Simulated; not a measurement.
**Geometry relaxation, with input and output: WH$_{5}$ClOF$_{2}$ (part 1 of 2)**

WH$_{5}$ClOF$_{2}$, computed with RKS PBE-D4/def2-SVP.

The input holds or restrains some coordinates. It belongs to a series of runs on one base structure; here: pulled along the bonds that form and break, towards end B. Figures and captions count atoms from 1; the log counts them from 0 in places.

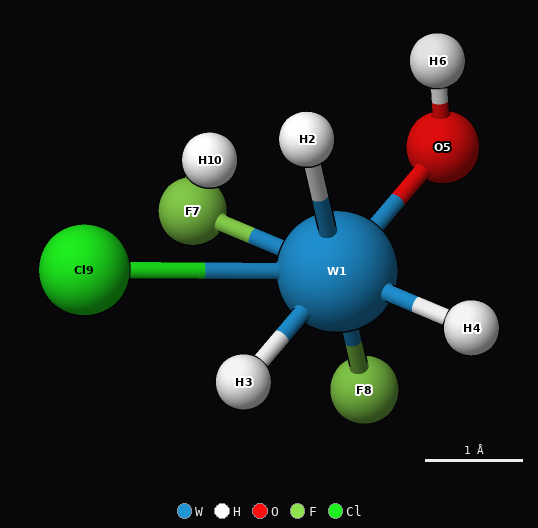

**Figure 1.** The structure as given in the input (ball-and-stick view, seen at a tilt; atoms are numbered from 1 in the order of the input). Sticks mark near contacts. Bond lengths as drawn: Cl–W 2.69 Å, F–W 1.85 Å, H–O 1.01 Å, H–W 1.72 to 2.07 Å and O–W 1.94 Å.

## The input
```yaml
crystal:
  periodic: [false, false, false]
  atoms:
    - { symbol: W, position_ang: [0.0, 0.0, 0.0] }
    - { symbol: H, position_ang: [0.0, 0.0, 2.07] }
    - { symbol: H, position_ang: [1.72, 0.0, 0.0] }
    - { symbol: H, position_ang: [0.0, 1.72, 0.0] }
    - { symbol: O, position_ang: [-1.94, 0.0, 0.0] }
    - { symbol: H, position_ang: [-2.2771, -0.1263, 0.9437] }
    - { symbol: F, position_ang: [0.0, -1.85, 0.0] }
    - { symbol: F, position_ang: [0.0, 0.0, -1.85] }
    - { symbol: Cl, position_ang: [1.7619, -1.8472, 0.8482] }
    - { symbol: H, position_ang: [0.7109, -0.7453, 2.0759] }
basis:
  gaussian: { orbitals: def2-SVP }
hamiltonian:
  xc: pbe
  dispersion: d4
relax:
  f_tol: 0.15
  max_steps: 25
  restrain:
    - { distance: [0, 8], at: 2.39, k: 30.0 }
    - { distance: [9, 1], at: 0.66, k: 30.0 }
    - { distance: [0, 1], at: 2.92, k: 30.0 }
    - { distance: [9, 8], at: 2.57, k: 30.0 }
output:
  orbitals: {}
```

Hardware: 4 threads of Arm Neoverse V2, 24 GiB of memory available, shared host.

Launched with:
```bash
dft run input.yaml --threads 4 --pin off --max-ram 5120MiB --backend cpu --events-out ev --progress --plain --runs-dir out
```

## What the program printed
```
The last accepted step is kept in [file] (removed where the run ends without a failure and the disk answers)
Engine: dft, aarch64-unknown-linux-gnu
Functional definition: PBE
  parameter kappa = 0.804
  parameter beta = 0.06672455060314922
  exchange = pbe_x(kappa = kappa, mu = beta*pi^2/3)
  correlation = pbe_c(beta = beta)
1231 factors; their error is unknown
mean field evaluation 1: about -21873.2199 eV, gradient 7.8e1 eV
mean field evaluation 2: about -21617.7222 eV, gradient 3.0e2 eV
mean field evaluation 4: about -21836.0082 eV, gradient 1.2e2 eV
mean field evaluation 8: about -21875.8074 eV, gradient 6.0e1 eV
mean field evaluation 16: about -21884.9826 eV, gradient 1.6e-5 eV
mean field evaluation 32: about -21875.8763 eV, gradient 2.4e1 eV
mean field -21884.98263313 eV, -804.2582775935 hartree, gradient 1.6e-5 eV, S^2 0.000000; 6 other end points of the search recorded, 0 dependent functions left out
the calculation of the forces begins
reference -21884.98270102 eV, -804.2582800883 hartree; 31, 31 occupied and 86, 86 virtual orbitals, 1231 factors
relax step   1: F+E_penalty+E_count = -21885.24960930 eV  Δ(F+E_penalty+E_count) = +0.000e0 eV  max|allowed force component| = 7.409e0 eV/Å  E_restraint = 19.89504795 eV  max|allowed force component, restraints' pulls added| = 2.575e1 eV/Å  Δτ_max = 0.0000 Å  (233 SCF iters, accepted)
  distance W 0 - Cl 8 = 2.6900 Å
  distance H 9 - H 1 = 1.0300 Å
  distance W 0 - H 1 = 2.0700 Å
  distance H 9 - Cl 8 = 1.9560 Å
these checks for a lower state are left out or cut short: starts, cluster_reference, orbital_swaps, neighbouring_geometries, increment
1231 factors; their error is unknown
mean field evaluation 64: about -21886.1238 eV, gradient 4.0e0 eV
mean field -21886.48877056 eV, -804.3136271232 hartree, gradient 1.8e-5 eV, S^2 0.000000; 0 other end points of the search recorded, 0 dependent functions left out
[... from here on the field's lines of each further geometry are left out, up to the last ...]
relax step   2: F+E_penalty+E_count = -21886.73102104 eV  Δ(F+E_penalty+E_count) = -1.481e0 eV  max|allowed force component| = 7.388e0 eV/Å  E_restraint = 8.07173619 eV  max|allowed force component, restraints' pulls added| = 1.543e1 eV/Å  Δτ_max = 0.1949 Å  (54 SCF iters, accepted)
relax step   3: F+E_penalty+E_count = -21888.45800851 eV  Δ(F+E_penalty+E_count) = -1.727e0 eV  max|allowed force component| = 4.831e0 eV/Å  E_restraint = 1.74378096 eV  max|allowed force component, restraints' pulls added| = 7.679e0 eV/Å  Δτ_max = 0.1946 Å  (45 SCF iters, accepted)
relax step   4: F+E_penalty+E_count = -21889.96075990 eV  Δ(F+E_penalty+E_count) = -1.503e0 eV  max|allowed force component| = 4.151e0 eV/Å  E_restraint = 0.04454640 eV  max|allowed force component, restraints' pulls added| = 4.151e0 eV/Å  Δτ_max = 0.1959 Å  (38 SCF iters, accepted)
relax step   5: F+E_penalty+E_count = -21890.99960161 eV  Δ(F+E_penalty+E_count) = -1.039e0 eV  max|allowed force component| = 1.830e0 eV/Å  E_restraint = 0.03562069 eV  max|allowed force component, restraints' pulls added| = 1.367e0 eV/Å  Δτ_max = 0.1949 Å  (37 SCF iters, accepted)
relax step   6: F+E_penalty+E_count = -21891.39845962 eV  Δ(F+E_penalty+E_count) = -3.989e-1 eV  max|allowed force component| = 1.476e0 eV/Å  E_restraint = 0.05541824 eV  max|allowed force component, restraints' pulls added| = 9.646e-1 eV/Å  Δτ_max = 0.1949 Å  (39 SCF iters, accepted)
relax step   7: F+E_penalty+E_count = -21891.60486102 eV  Δ(F+E_penalty+E_count) = -2.064e-1 eV  max|allowed force component| = 7.274e-1 eV/Å  E_restraint = 0.12080938 eV  max|allowed force component, restraints' pulls added| = 1.450e0 eV/Å  Δτ_max = 0.1931 Å  (38 SCF iters, accepted)
relax step   8: F+E_penalty+E_count = -21891.82668127 eV  Δ(F+E_penalty+E_count) = -2.218e-1 eV  max|allowed force component| = 6.719e-1 eV/Å  E_restraint = 0.12563246 eV  max|allowed force component, restraints' pulls added| = 1.593e0 eV/Å  Δτ_max = 0.1907 Å  (38 SCF iters, accepted)
relax step   9: F+E_penalty+E_count = -21891.97847002 eV  Δ(F+E_penalty+E_count) = -1.518e-1 eV  max|allowed force component| = 1.203e0 eV/Å  E_restraint = 0.07700807 eV  max|allowed force component, restraints' pulls added| = 5.026e-1 eV/Å  Δτ_max = 0.1952 Å  (38 SCF iters, accepted)
relax step  10: F+E_penalty+E_count = -21892.05562101 eV  Δ(F+E_penalty+E_count) = -7.715e-2 eV  max|allowed force component| = 1.460e0 eV/Å  E_restraint = 0.06450846 eV  max|allowed force component, restraints' pulls added| = 7.433e-1 eV/Å  Δτ_max = 0.1910 Å  (37 SCF iters, accepted)
relax step  11: F+E_penalty+E_count = -21892.09743206 eV  Δ(F+E_penalty+E_count) = -4.181e-2 eV  max|allowed force component| = 1.607e0 eV/Å  E_restraint = 0.05996318 eV  max|allowed force component, restraints' pulls added| = 3.840e-1 eV/Å  Δτ_max = 0.1400 Å  (39 SCF iters, accepted)
relax step  12: F+E_penalty+E_count = -21892.14612670 eV  Δ(F+E_penalty+E_count) = -4.869e-2 eV  max|allowed force component| = 1.609e0 eV/Å  E_restraint = 0.06364652 eV  max|allowed force component, restraints' pulls added| = 5.666e-1 eV/Å  Δτ_max = 0.1846 Å  (39 SCF iters, accepted)
relax step  13: F+E_penalty+E_count = -21892.24437762 eV  Δ(F+E_penalty+E_count) = -9.825e-2 eV  max|allowed force component| = 1.096e0 eV/Å  E_restraint = 0.11105739 eV  max|allowed force component, restraints' pulls added| = 9.526e-1 eV/Å  Δτ_max = 0.1957 Å  (39 SCF iters, accepted)
relax step  14: F+E_penalty+E_count = -21892.25307706 eV  Δ(F+E_penalty+E_count) = -8.699e-3 eV  max|allowed force component| = 1.129e0 eV/Å  E_restraint = 0.10529877 eV  max|allowed force component, restraints' pulls added| = 1.452e0 eV/Å  Δτ_max = 0.0714 Å  (39 SCF iters, accepted)
relax step  15: F+E_penalty+E_count = -21892.25353161 eV  Δ(F+E_penalty+E_count) = -4.546e-4 eV  max|allowed force component| = 1.586e0 eV/Å  E_restraint = 0.06427074 eV  max|allowed force component, restraints' pulls added| = 3.046e-1 eV/Å  Δτ_max = 0.0741 Å  (39 SCF iters, accepted)
relax step  16: F+E_penalty+E_count = -21892.25891863 eV  Δ(F+E_penalty+E_count) = -5.387e-3 eV  max|allowed force component| = 1.738e0 eV/Å  E_restraint = 0.05958604 eV  max|allowed force component, restraints' pulls added| = 3.415e-1 eV/Å  Δτ_max = 0.0595 Å  (33 SCF iters, accepted)
relax step  17: F+E_penalty+E_count = -21892.29060778 eV  Δ(F+E_penalty+E_count) = -3.169e-2 eV  max|allowed force component| = 1.652e0 eV/Å  E_restraint = 0.06446241 eV  max|allowed force component, restraints' pulls added| = 3.354e-1 eV/Å  Δτ_max = 0.0954 Å  (38 SCF iters, accepted)
relax step  18: F+E_penalty+E_count = -21892.19602596 eV  Δ(F+E_penalty+E_count) = +9.458e-2 eV  max|allowed force component| = 2.309e0 eV/Å  E_restraint = 0.07272627 eV  max|allowed force component, restraints' pulls added| = 2.309e0 eV/Å  Δτ_max = 0.1970 Å  (39 SCF iters, rejected (line search))
relax step  19: F+E_penalty+E_count = -21892.32498028 eV  Δ(F+E_penalty+E_count) = -3.437e-2 eV  max|allowed force component| = 1.613e0 eV/Å  E_restraint = 0.06592533 eV  max|allowed force component, restraints' pulls added| = 3.391e-1 eV/Å  Δτ_max = 0.0985 Å  (38 SCF iters, accepted)
relax step  20: F+E_penalty+E_count = -21892.33596455 eV  Δ(F+E_penalty+E_count) = -1.098e-2 eV  max|allowed force component| = 1.576e0 eV/Å  E_restraint = 0.06764074 eV  max|allowed force component, restraints' pulls added| = 6.182e-1 eV/Å  Δτ_max = 0.0995 Å  (33 SCF iters, accepted)
relax step  21: F+E_penalty+E_count = -21892.32725074 eV  Δ(F+E_penalty+E_count) = +8.714e-3 eV  max|allowed force component| = 1.714e0 eV/Å  E_restraint = 0.06611673 eV  max|allowed force component, restraints' pulls added| = 4.372e-1 eV/Å  Δτ_max = 0.1500 Å  (39 SCF iters, rejected (line search))
the calculation of the forces begins
reference -21892.10786978 eV, -804.5201252108 hartree; 31, 31 occupied and 86, 86 virtual orbitals, 1231 factors
relax step  22: F+E_penalty+E_count = -21892.34173718 eV  Δ(F+E_penalty+E_count) = -5.773e-3 eV  max|allowed force component| = 1.704e0 eV/Å  E_restraint = 0.06353126 eV  max|allowed force component, restraints' pulls added| = 1.258e-1 eV/Å  Δτ_max = 0.0697 Å  (33 SCF iters, accepted)
```

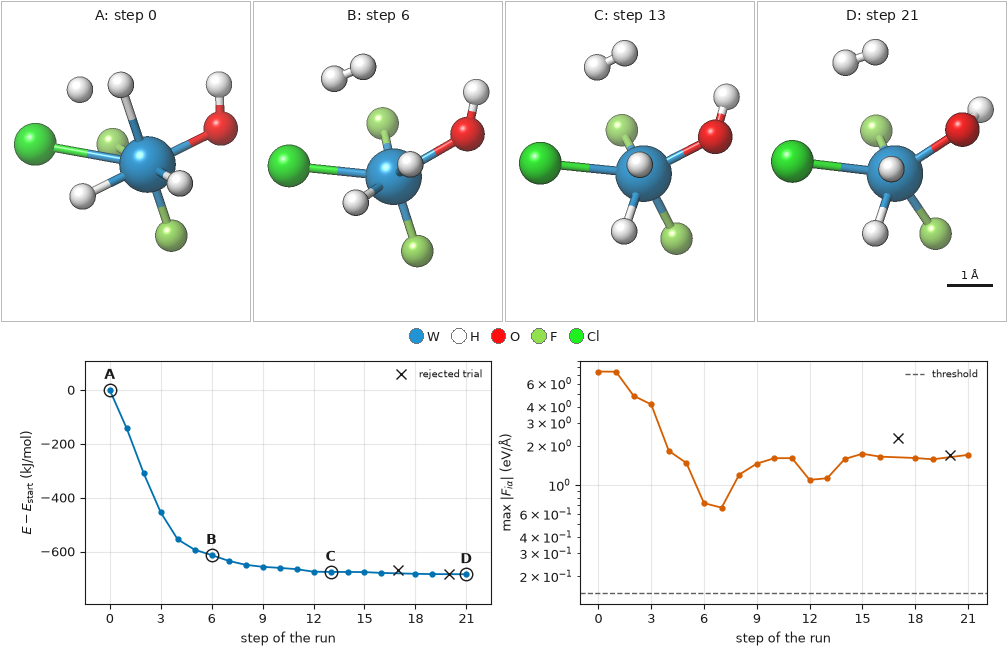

**Figure 2.** Frames of the restrained relaxation (ball-and-stick view, seen at a tilt) above the curves, on which the letters mark them (the first geometry is step 0 here and step 1 in the log).

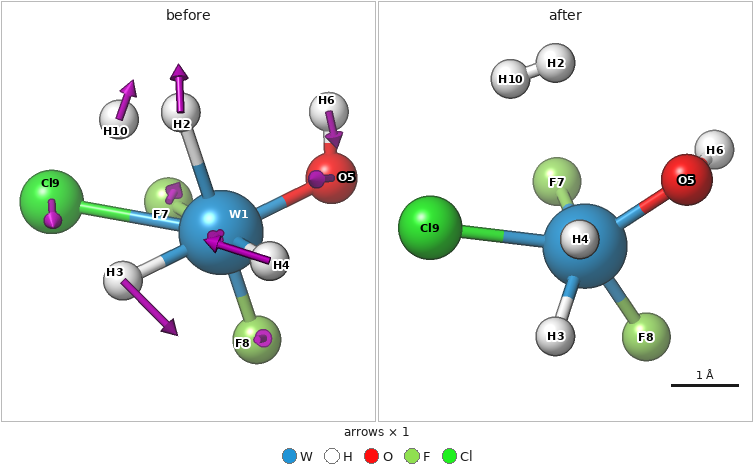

**Figure 3.** Before (left) and after (right) the restrained relaxation, at one scale (ball-and-stick view, seen at a tilt). The pink arrows give the displacements, at true length. Over 21 geometry steps the energy falls by 684.3 kJ/mol. The largest force component goes from 7.4 to 1.7 eV/Å. The line search rejected the trial steps at points 17, 20 (counted from 0) and went back. The atom that moves furthest after the best rigid fit is H3 (1.18 Å). Largest moves by element: H 1.18 Å, Cl 0.89 Å, O 0.81 Å, F 0.52 Å, W 0.43 Å. Distances before and after: W1–H2 2.070 → 2.924 Å, W1–Cl9 2.690 → 2.371 Å, H2–H10 1.030 → 0.722 Å, W1–F7 1.850 → 1.920 Å. New bonds form: H2–H10 (1.03 → 0.72 Å). Bonds break: W1–H2 (2.07 → 2.92 Å). Among the angles that change: H3–W1–O5 180.0° → 119.5°, H4–W1–Cl9 133.4° → 77.8°, H3–W1–F7 90.0° → 143.1°. (Atoms are counted from 1 in the order of the input.)

```
  distance W 0 - Cl 8 = 2.3709 Å
  distance H 9 - H 1 = 0.7218 Å
  distance W 0 - H 1 = 2.9244 Å
  distance H 9 - Cl 8 = 2.5754 Å
1231 factors; their error is unknown
mean field -21892.10779991 eV, -804.5201226431 hartree, gradient 2.1e-5 eV, S^2 0.000000; 1 other end points of the search recorded, 0 dependent functions left out
the calculation of the forces begins
reference -21892.10786978 eV, -804.5201252108 hartree; 31, 31 occupied and 86, 86 virtual orbitals, 1231 factors
Total energy: -21892.34180705 eV, -804.5287222469 hartree
Atom 0 at     0.153697    -0.315304    -0.251352 Å, force     0.536826    -0.221599     0.000830 eV/Å
Atom 1 at    -0.355667    -0.430966     2.625976 Å, force    -1.703582     0.816671     0.242009 eV/Å
Atom 2 at     1.396465     0.621839    -0.938125 Å, force    -0.051782     0.017202    -0.004833 eV/Å
Atom 3 at     0.710094     1.087566     0.532073 Å, force    -0.004544     0.002917     0.028117 eV/Å
Atom 4 at    -1.417491     0.532447     0.370513 Å, force     0.097729     0.116944     0.024039 eV/Å
Atom 5 at    -2.200960    -0.060027     0.341776 Å, force    -0.097386    -0.087462    -0.000287 eV/Å
Atom 6 at    -0.402815    -2.122888     0.079526 Å, force     0.002045    -0.010076     0.027782 eV/Å
Atom 7 at    -0.331146    -0.331374    -2.055205 Å, force     0.020387     0.013920     0.034834 eV/Å
Atom 8 at     2.131524    -1.084278     0.806101 Å, force    -0.361507     0.143147    -0.346117 eV/Å
Atom 9 at     0.291998    -0.745815     2.576516 Å, force     1.561815    -0.791664    -0.006376 eV/Å
Dipole moment:    -0.450489     0.083545     0.057208 e Å
```

The PBE-D4/def2-SVP relaxation behind this (10 atoms in its input) took 38 s on 4 threads of Arm Neoverse V2. The machine was shared, and the program was a development build.
